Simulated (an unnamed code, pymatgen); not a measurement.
# What does Li3Cr look like in a diffractometer?

```
sample
1.0
    4.1526190800     0.0000000000     0.0000000000
    0.0000000000     4.1526190800     0.0000000000
    0.0000000000     0.0000000000     4.1526190800
Cr Li
1 3
Direct
0.00000000 0.00000000 0.00000000
0.50000000 0.50000000 0.00000000
0.50000000 0.00000000 0.50000000
0.00000000 0.50000000 0.50000000
```

The structure is made up (other elements in a known structure type) and was relaxed with DFT (PBEsol) in that symmetry; it need not be stable.

Predict the lines for Fe Kα (mean) X-rays, λ = 1.93735 Å, 10° to 90° (lines of intensity 1 or more), with isotropic B of 1.66 Å² (Cr) and 2.23 Å² (Li).

```tsv
2θ (°)	d (Å)	I	hkl
26.979	4.1526	100.0	100
38.524	2.9363	74.8	110
47.661	2.3975	50.6	111
55.619	2.0763	22.5	200
62.880	1.8571	28.9	210
69.694	1.6953	19.9	211
82.567	1.4682	11.5	220
88.823	1.3842	11.3	221, 300
```

The strongest lines are 100 at 26.98°, 110 at 38.52° and 111 at 47.66°. Calculated with pymatgen: kinematic powder X-ray diffraction, neutral independent atoms without anomalous dispersion, Lorentz-polarisation factor of an unpolarised beam without monochromator.

Intensity goes as |F|² × multiplicity × Lorentz-polarisation factor, with F = Σ f exp(−B s²) × Σ exp 2πi(hx + ky + lz) over the elements, s = sin θ/λ (f in electrons):

| hkl | s (Å⁻¹) | Cr: f·T × phase sum | Li: f·T × phase sum | abs F | m | LP | I |
| --- | --- | --- | --- | --- | --- | --- | --- |
| 100 | 0.120 | 20.58 × (1.00) | 2.00 × (-1.00) | 18.6 | 6 | 33.9 | 100.0 |
| 111 | 0.209 | 16.71 × (1.00) | 1.55 × (3.00) | 21.4 | 8 | 9.7 | 50.6 |
| 210 | 0.269 | 14.09 × (1.00) | 1.35 × (-1.00) | 12.7 | 24 | 5.2 | 28.9 |

For 100, |F| is 70 % of what all atoms in phase would give; for 210 it is 70 %.

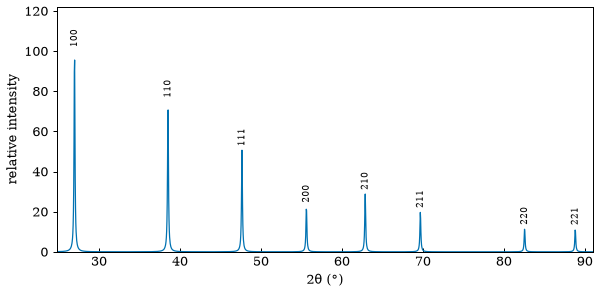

The lines, drawn with a common width; the strongest carry their indices.

Predict the lines for neutrons of λ = 1.622 Å, 5° to 80° (lines of intensity 2 or more), with no thermal factor.

| 2θ (°) | d (Å) | I | hkl |
| --- | --- | --- | --- |
| 22.524 | 4.1526 | 98.0 | 100 |
| 32.066 | 2.9363 | 100.0 | 110 |
| 39.543 | 2.3975 | 6.3 | 111 |
| 45.983 | 2.0763 | 3.6 | 200 |
| 51.787 | 1.8571 | 85.5 | 210 |
| 57.159 | 1.6953 | 73.0 | 211 |
| 67.062 | 1.4682 | 4.0 | 220 |
| 71.733 | 1.3842 | 65.9 | 221, 300 |
| 76.280 | 1.3132 | 48.9 | 310 |

The strongest lines are 110 at 32.07°, 100 at 22.52° and 210 at 51.79°. These are simulated lines (pymatgen; kinematic powder neutron diffraction, constant wavelength, bound coherent scattering lengths of natural elements, Lorentz factor 1/(sin² θ cos θ), nuclear scattering alone).

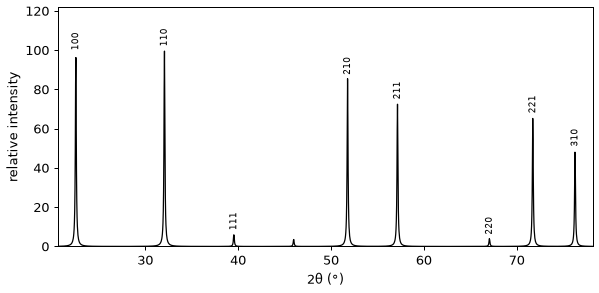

The lines, drawn with a common width; the strongest carry their indices.

Scattering powers: Cr Z = 24, b = 3.635 fm and Li Z = 3, b = -1.9 fm. Li scatters neutrons with a negative length.

Run times and hardware (Li3Cr), all on 4 threads of Intel Xeon Platinum 8259CL at 2.50GHz (Skylake/Cascade Lake), shared host:

| program | run | level | atoms | k-mesh | cutoff | wall time |
| --- | --- | --- | --- | --- | --- | --- |
| pymatgen | X-ray powder pattern | – | – | – | – | 1.9 s |
| pymatgen | neutron powder pattern | – | – | – | – | 1.6 s |
| unnamed code | cell relaxation | PBEsol, spin-polarised | 4 | 7×7×7 | 420 eV | 12 s |

[Logs are printed without paths, hosts, clocks, repeated set-up lines and the standing remarks that a program may print on its own settings, such as how far it seeks lower states.]

[A formula made up here can match a known compound.]
